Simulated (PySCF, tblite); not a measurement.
**C₆H₉F₃Se: geometry, infrared bands and NMR shifts**

Aim: predict the infrared bands and NMR shifts of C₆H₉F₃Se (`C=C(CCC(F)(F)F)[Se]C`).

Programs: tblite 0.8.0 and PySCF 2.14.0, with density-fitted response routines of our own. Each step states its level of theory. These are calculated values for one molecule in the gas phase, unless marked as measured. Atoms count from 0, in the outputs and in this text.

### 1 The molecule as given

19 atoms, charge 0, multiplicity 1; geometry from: force field or distance geometry start.

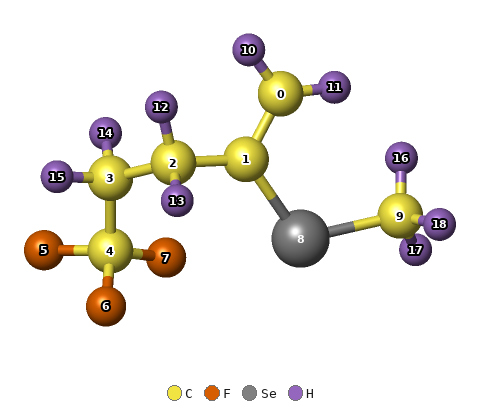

The starting geometry (carbon yellow, fluorine orange, selenium grey, hydrogen purple), atoms numbered; sticks join atoms by distance.

### 2 Optimising the geometry with GFN2-xTB

What the job is given:

```
{"job": {"kind": "relax", "xc": "GFN2-xTB", "basis": "xTB"}, "charge": 0, "multiplicity": 1}
C      1.312600     1.346000    -0.674500
C      0.435300     0.607200     0.048400
C     -0.914500     1.127200     0.189800
C     -2.029700     0.370900    -0.437700
C     -2.264400    -1.041200     0.049500
F     -3.384900    -1.493000    -0.703900
F     -2.635800    -1.025000     1.355200
F     -1.231700    -1.915800    -0.243000
Se     1.142500    -0.980300     0.836600
C      3.038600    -1.184100     0.656000
H      0.889800     2.259000    -1.089700
H      2.328300     1.025100    -0.815300
H     -0.939500     2.158600    -0.297600
H     -1.066900     1.327900     1.275900
H     -1.876200     0.327500    -1.554500
H     -3.016100     0.919000    -0.283600
H      3.320800    -0.786300    -0.351800
H      3.242700    -2.292600     0.579900
H      3.639500    -0.740600     1.452800
```

Run with:

```console
$ OMP_NUM_THREADS=1 python probes_run.py task.json out
```

The driver reads the jobs from task.json and runs them one after another.

Output:

```text
step      E/eV     max force
  0    -945.60750    3.610
  1    -946.01843    2.572
  2    -946.16923    0.957
  3    -946.23664    0.628
  4    -946.28775    0.418
  5    -946.31065    0.478
  6    -946.34729    0.364
  7    -946.36943    0.308
  8    -946.38930    0.275
  9    -946.40382    0.281
 10    -946.41960    0.306
 11    -946.43556    0.289
 12    -946.45099    0.245
 13    -946.46514    0.265
 14    -946.47791    0.254
 15    -946.48842    0.224
 16    -946.49676    0.218
 17    -946.50296    0.154
 18    -946.50752    0.130
 19    -946.51112    0.133
 20    -946.51418    0.156
 21    -946.51734    0.150
 22    -946.52144    0.143
 23    -946.52692    0.169
 24    -946.53338    0.247
 25    -946.53990    0.285
 26    -946.54586    0.248
 27    -946.55153    0.158
 28    -946.55719    0.163
 29    -946.56189    0.141
 30    -946.56512    0.135
 31    -946.56749    0.097
 32    -946.56969    0.108
 33    -946.57189    0.105
 34    -946.57380    0.100
 35    -946.57526    0.082
 36    -946.57642    0.089
 37    -946.57752    0.104
 38    -946.57884    0.118
 39    -946.58081    0.110
 40    -946.58273    0.095
 41    -946.58481    0.093
 42    -946.58719    0.120
 43    -946.58982    0.133
 44    -946.59247    0.117
 45    -946.59473    0.125
 46    -946.59674    0.113
 47    -946.59858    0.138
 48    -946.60081    0.174
 49    -946.60361    0.142
 50    -946.60891    0.148
 51    -946.61092    0.124
 52    -946.61590    0.135
 53    -946.61931    0.133
 54    -946.62190    0.165
 55    -946.62501    0.158
 56    -946.62828    0.136
 57    -946.63172    0.079
 58    -946.63318    0.086
 59    -946.63511    0.095
 60    -946.63625    0.076
 61    -946.63713    0.062
 62    -946.63777    0.062
 63    -946.63848    0.055
 64    -946.63950    0.058
 65    -946.63989    0.054
 66    -946.64042    0.056
 67    -946.64092    0.056
 68    -946.64153    0.058
 69    -946.64206    0.055
 70    -946.64254    0.049
 71    -946.64309    0.068
 72    -946.64391    0.106
 73    -946.64495    0.104
 74    -946.64588    0.062
 75    -946.64653    0.061
 76    -946.64712    0.068
 77    -946.64799    0.116
 78    -946.64934    0.124
 79    -946.65083    0.098
 80    -946.65198    0.068
 81    -946.65269    0.070
 82    -946.65336    0.094
 83    -946.65432    0.082
 84    -946.65541    0.060
 85    -946.65631    0.087
 86    -946.65733    0.127
 87    -946.65855    0.128
 88    -946.65977    0.086
 89    -946.66069    0.063
 90    -946.66142    0.066
 91    -946.66220    0.088
 92    -946.66317    0.074
 93    -946.66416    0.056
 94    -946.66495    0.083
 95    -946.66571    0.079
 96    -946.66677    0.081
 97    -946.66770    0.066
 98    -946.66846    0.066
 99    -946.66919    0.052
100    -946.66982    0.051
101    -946.67043    0.054
102    -946.67091    0.043
103    -946.67118    0.040
104    -946.67135    0.027
105    -946.67153    0.036
106    -946.67179    0.041
107    -946.67208    0.037
108    -946.67234    0.033
109    -946.67256    0.037
110    -946.67277    0.031
111    -946.67299    0.028
112    -946.67312    0.021
113    -946.67319    0.022
114    -946.67325    0.020
115    -946.67334    0.019
116    -946.67345    0.023
117    -946.67356    0.024
118    -946.67366    0.029
119    -946.67374    0.027
120    -946.67384    0.026
121    -946.67397    0.027
122    -946.67411    0.029
123    -946.67425    0.028
124    -946.67441    0.038
125    -946.67461    0.050
126    -946.67484    0.050
127    -946.67503    0.035
128    -946.67513    0.024
129    -946.67518    0.015
130    -946.67521    0.012
131    -946.67523    0.010
132    -946.67525    0.007
```

Relaxation path: (not every step is listed)

```csv
step,energy from step 0 (eV),largest force (eV/Å)
0,0.0000,3.6096
1,-0.4109,2.5723
2,-0.5617,0.9565
3,-0.6291,0.6276
4,-0.6803,0.4183
5,-0.7032,0.4784
6,-0.7398,0.3638
7,-0.7619,0.3077
8,-0.7818,0.2745
19,-0.9036,0.1332
30,-0.9576,0.1346
41,-0.9773,0.0929
52,-1.0084,0.1349
63,-1.0310,0.0553
74,-1.0384,0.0618
85,-1.0488,0.0866
96,-1.0593,0.0813
107,-1.0646,0.0368
118,-1.0662,0.0287
127,-1.0675,0.0353
128,-1.0676,0.0237
129,-1.0677,0.0146
130,-1.0677,0.0117
131,-1.0677,0.0103
132,-1.0678,0.0073
```

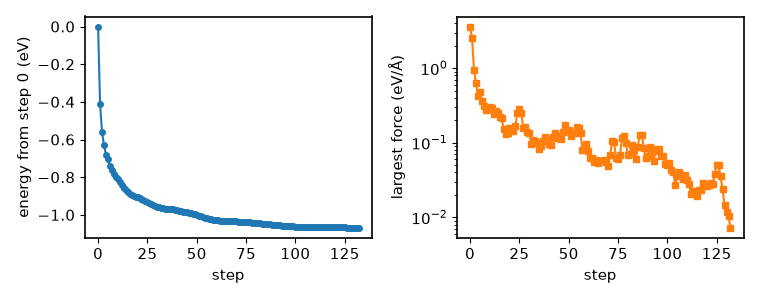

Energy and force, step by step.

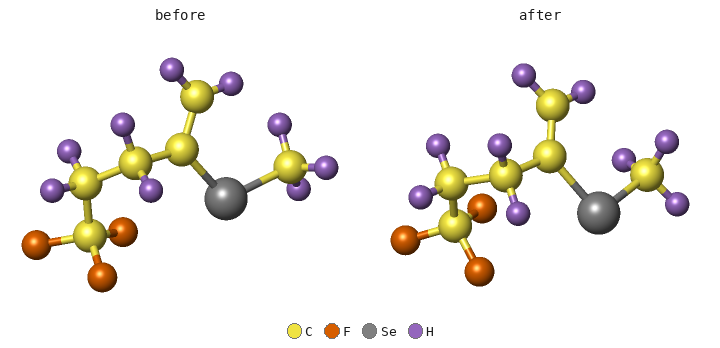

The geometry before (left) and after (right).

Close pairs (by a distance rule), those that changed most:

```csv
bond,before (Å),after (Å),change (Å)
C4–F5,1.424,1.346,-0.077
C1–C2,1.453,1.507,+0.054
C2–H12,1.141,1.092,-0.049
C3–H15,1.139,1.092,-0.047
C2–C3,1.486,1.533,+0.046
C4–F7,1.385,1.340,-0.044
C9–H17,1.130,1.087,-0.043
C3–H14,1.128,1.091,-0.037
```

The next job starts from the end point, and lists it.

### 3 Vibrational analysis with GFN2-xTB

What the job is given:

```
{"job": {"kind": "ir", "xc": "GFN2-xTB", "basis": "xTB"}, "charge": 0, "multiplicity": 1}
C      1.173234     1.061741    -0.865962
C      0.479994     0.648019     0.185565
C     -0.899608     1.163921     0.505177
C     -1.966828     0.548424    -0.406973
C     -2.038048    -0.960391    -0.271008
F     -3.142361    -1.451405    -0.864512
F     -2.083459    -1.367299     1.004235
F     -1.002723    -1.591224    -0.842817
Se     1.085506    -0.667898     1.436704
C      2.826771    -1.121607     0.699429
H      0.774815     1.812613    -1.528639
H      2.147078     0.681078    -1.113326
H     -0.926147     2.247453     0.374184
H     -1.143415     0.936138     1.547504
H     -1.754045     0.768545    -1.454465
H     -2.952719     0.941782    -0.152313
H      2.695192    -1.537319    -0.296570
H      3.261888    -1.868426     1.358418
H      3.455072    -0.234895     0.677906
```

Output:

```text
mode    cm-1     km/mol
  1      30.1      2.27
  2      42.9      0.85
  3      48.1      0.74
  4      87.5      0.78
  5     145.9      1.93
  6     188.7      0.58
  7     197.3      0.30
  8     211.0      0.92
  9     307.6      1.14
 10     337.2      1.18
 11     343.4      2.30
 12     372.4      6.40
 13     473.5      7.86
 14     477.4      9.84
 15     507.6      7.44
 16     540.7     20.64
 17     578.5     23.18
 18     597.4      8.03
 19     681.2      0.66
 20     784.2      0.48
 21     850.5      3.79
 22     852.0     28.02
 23     872.6     21.06
 24     878.7     11.56
 25     918.5     15.71
 26     967.0     60.14
 27    1033.0    103.35
 28    1053.1    237.71
 29    1069.2    139.57
 30    1133.5     24.16
 31    1173.2     67.73
 32    1191.6    112.89
 33    1217.5     55.95
 34    1277.4      9.55
 35    1316.8     18.27
 36    1323.4     16.86
 37    1395.1      0.48
 38    1434.4      4.90
 39    1436.3     13.67
 40    1438.0      3.21
 41    1463.9      6.37
 42    1659.4     58.70
 43    2957.2     13.73
 44    2980.5     16.50
 45    2996.6      9.84
 46    3002.9      7.88
 47    3004.5      3.75
 48    3016.9     11.40
 49    3029.2      7.11
 50    3093.1     19.57
 51    3143.5     20.82
```

The strongest bands and the atoms that carry them (share of the mass-weighted mode):

```csv
cm⁻¹,km/mol,atoms
967,60.1,"C4 17 %, H14 15 %, C2 14 %, F6 11 %"
1033,103.3,"C3 14 %, C2 14 %, H12 12 %, C4 12 %"
1053,237.7,"C4 56 %, F5 18 %, C2 11 %"
1069,139.6,"C4 25 %, H13 17 %, C2 13 %, H14 13 %"
1173,67.7,"C4 41 %, H12 21 %"
1192,112.9,"C4 40 %, H14 35 %"
1218,56.0,"H12 33 %, H15 28 %, C4 17 %"
1659,58.7,"C1 51 %, C0 42 %"
```

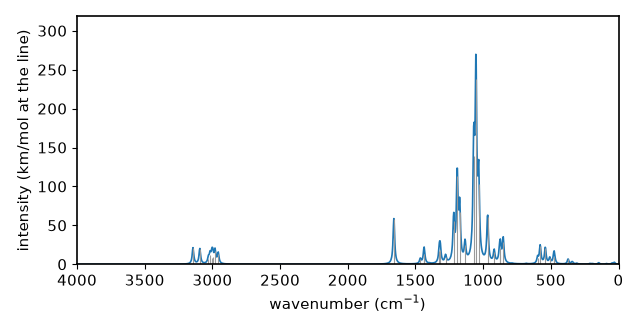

The infrared spectrum from these modes, unscaled. Lines are broadened to a width of 14 cm⁻¹ (Lorentzian).

### 4 Nuclear shieldings: PBE0/pcSseg-1

The job, as its differences from that of step 3:

```diff
@@ -1,2 +1,2 @@
-{"job": {"kind": "ir", "xc": "GFN2-xTB", "basis": "xTB"}, "charge": 0, "multiplicity": 1}
+{"job": {"kind": "nmr", "xc": "PBE0", "basis": "pcSseg-1"}, "charge": 0, "multiplicity": 1}
 C      1.173234     1.061741    -0.865962
```

With the program's defaults for keys left out, this is: GIAO PBE0/pcSseg-1 NMR shielding, non-relativistic, gas phase.

Output:

```text
coarse grid: 76560 points
cycle   1  E = -2933.8181057974  dE =  3.339e-01  |g| = 1.120e+00  |ddm| = 4.044e+00
cycle   2  E = -2933.6923180733  dE =  1.258e-01  |g| = 1.372e+00  |ddm| = 1.168e+00
cycle   3  E = -2933.9697605591  dE = -2.774e-01  |g| = 1.761e-01  |ddm| = 7.841e-01
cycle   4  E = -2933.9741802794  dE = -4.420e-03  |g| = 7.105e-02  |ddm| = 1.896e-01
cycle   5  E = -2933.9752530857  dE = -1.073e-03  |g| = 2.595e-02  |ddm| = 7.898e-02
cycle   6  E = -2933.9754045516  dE = -1.515e-04  |g| = 4.556e-03  |ddm| = 2.119e-02
cycle   7  E = -2933.9754090603  dE = -4.509e-06  |g| = 1.176e-03  |ddm| = 4.414e-03
final grid: 163488 points
cycle   8  E = -2933.9752727489  dE =  8.959e-08  |g| = 1.443e-03  |ddm| = 3.499e-03
cycle   9  E = -2933.9752723299  dE =  4.190e-07  |g| = 1.997e-03  |ddm| = 3.058e-03
cycle  10  E = -2933.9752732183  dE = -8.884e-07  |g| = 2.743e-04  |ddm| = 1.767e-03
cycle  11  E = -2933.9752732353  dE = -1.697e-08  |g| = 5.108e-05  |ddm| = 2.401e-04
cycle  12  E = -2933.9752732358  dE = -5.211e-10  |g| = 7.591e-06  |ddm| = 4.689e-05
converged SCF energy = -2933.9752732358

GIAO shielding tensors (ppm)
atom      isotropic    diamagn.    paramagn.     s11        s22        s33       span
  0 C       73.365     254.357    -180.992    -33.428     89.335    164.187    197.615
  1 C       23.343     261.443    -238.100    -88.697     19.271    139.456    228.153
  2 C      153.314     247.870     -94.556    142.841    144.456    172.644     29.803
  3 C      145.190     250.588    -105.398    134.672    143.246    157.653     22.980
  4 C       51.523     239.792    -188.269     47.197     52.318     55.055      7.858
  5 F      243.752     468.881    -225.129    153.909    234.641    342.705    188.795
  6 F      259.332     475.505    -216.173    169.975    278.661    329.360    159.386
  7 F      240.246     478.392    -238.145    154.252    247.369    319.118    164.865
  8 Se    1490.194    2999.591   -1509.397   1039.005   1369.473   2062.104   1023.099
  9 C      171.542     249.680     -78.138    160.000    169.109    185.518     25.519
 10 H       26.097      32.262      -6.165     22.358     24.557     31.377      9.019
 11 H       26.757      33.516      -6.758     23.564     24.168     32.541      8.977
 12 H       29.023      30.582      -1.559     24.159     27.367     35.542     11.383
 13 H       29.428      31.464      -2.036     25.791     29.676     32.816      7.026
 14 H       29.441      30.614      -1.173     25.725     28.523     34.075      8.350
 15 H       29.502      28.025       1.478     24.943     28.077     35.487     10.543
 16 H       29.489      31.385      -1.896     23.419     27.565     37.482     14.063
 17 H       29.831      28.639       1.192     24.120     26.425     38.948     14.828
 18 H       29.526      29.919      -0.392     23.824     26.531     38.224     14.401
```

Wall time 51 s (1 thread of Arm Neoverse V2, shared host); peak memory 1 GiB.

The references, computed at this level on geometries of the same kind, shield at (ppm): 1H TMS 31.72, 13C TMS 186.9, 19F CFCl3 170.9, 77Se Me2Se 1758. Their shielding less the atom's gives the shift. The references are single molecules in the gas phase, so shifts against H2O, NH3, PH3, H3PO4 or CFCl3 are not on the usual liquid scales and can be off by tens of ppm. Atoms listed in one row are averaged.

```csv
atoms,environment,σ (ppm),δ (ppm)
C1,fully substituted alkene carbon,23.3,163.6
C4,CF3 carbon,51.5,135.4
C0,terminal =CH2 carbon,73.4,113.6
C3,sp3 CH2,145.2,41.7
C2,allylic sp3 CH2,153.3,33.6
C9,methyl carbon bonded to Se,171.5,15.4
H10,hydrogen on a terminal =CH2 carbon,26.10,5.62
H11,hydrogen on a terminal =CH2 carbon,26.76,4.96
"H12, H13",hydrogen on an allylic sp3 CH2,29.23,2.49
"H14, H15",hydrogen on an sp3 CH2,29.47,2.25
"H16, H17, H18",hydrogen on a methyl carbon bonded to Se,29.62,2.10
"F5, F6, F7",fluorine of a CF3 group,247.8,-76.8
Se8,selenium bonded to 2 C,1490,268
```

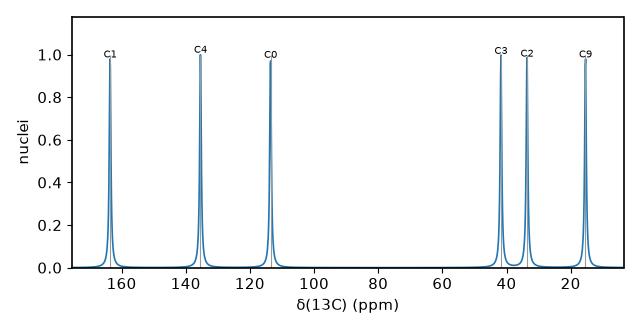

13C lines at the computed shifts, without couplings. Lines are broadened to a width of 0.59 ppm (Lorentzian).

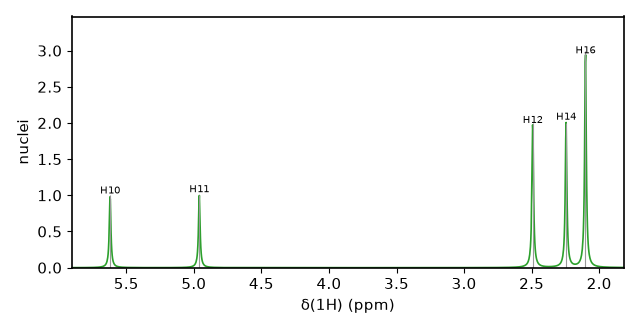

1H lines at the computed shifts, without couplings. Lines are broadened to a width of 0.01 ppm (Lorentzian).

Charges from the same density, by scheme (e):

```csv
atoms,Mulliken,IAO,Hirshfeld,ESP fit
C0,-0.06,-0.36,-0.13,-0.34
C1,-0.43,-0.12,-0.03,-0.11
C2,-0.12,-0.26,-0.07,-0.19
C3,-0.28,-0.30,-0.09,-0.10
C4,0.78,0.81,0.26,0.51
"F5, F6, F7",-0.27,-0.29,-0.10,-0.19
Se8,0.01,0.21,0.06,-0.02
C9,-0.36,-0.54,-0.13,-0.60
```

Mulliken charges:

C0 -0.06; C1 -0.43; C2 -0.12; C3 -0.28; C4 0.78; F5 -0.28; F6 -0.27; F7 -0.26; Se8 0.01; C9 -0.36; H10 0.10; H11 0.11; H12 0.15; H13 0.14; H14 0.15; H15 0.15; H16 0.16; H17 0.16; H18 0.15

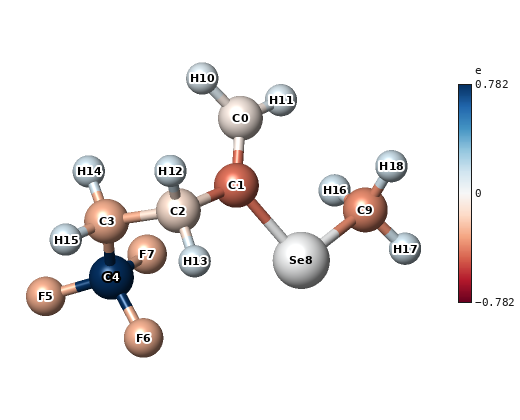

Mulliken charges, as colours on the atoms.

Mayer bond orders: C0–C1 1.90, C1–C2 1.00, C2–C3 1.02, C3–C4 1.02, C4–F5 0.99, C4–F6 0.99, C4–F7 1.00, C1–Se8 1.04, Se8–C9 1.04.

### 5 Outcome

| quantity | value |
| --- | --- |
| strongest single infrared mode (GFN2-xTB) | 1053 cm⁻¹, 238 km/mol |
| zero-point energy (GFN2-xTB) | 86.0 kcal/mol |
| 13C shifts against TMS (PBE0/pcSseg-1) | 163.6, 135.4, 113.6, 41.7, 33.6, 15.4 ppm |
| 1H shifts against TMS (PBE0/pcSseg-1, means over atoms taken as alike) | 5.62, 4.96, 2.49, 2.25, 2.10 ppm |
| 19F shifts against CFCl3 (PBE0/pcSseg-1, means over atoms taken as alike) | -76.8 ppm |
| 77Se shifts against Me2Se (PBE0/pcSseg-1) | 268 ppm |

**Reading.** The optimisation took 132 steps and gained 1.068 eV; among the close pairs (by a distance rule), C4–F5 changed most, from 1.424 to 1.346 Å. No mode is imaginary among the 51: a minimum at this level. The strongest single mode, at 1053 cm⁻¹, moves mainly C4. GFN2-xTB is a fitted tight-binding method: band positions and strengths are rough. Its intensities can rank the bands wrongly. The most deshielded carbon is C1 (fully substituted alkene carbon), at 163.6 ppm: the olefinic region. At PBE0/pcSseg-1: The largest span, 1023 ppm, is at Se8, where the paramagnetic term is -1509 ppm. Spin-orbit coupling is left out, which matters for shieldings and couplings at and beside the heavy atoms.
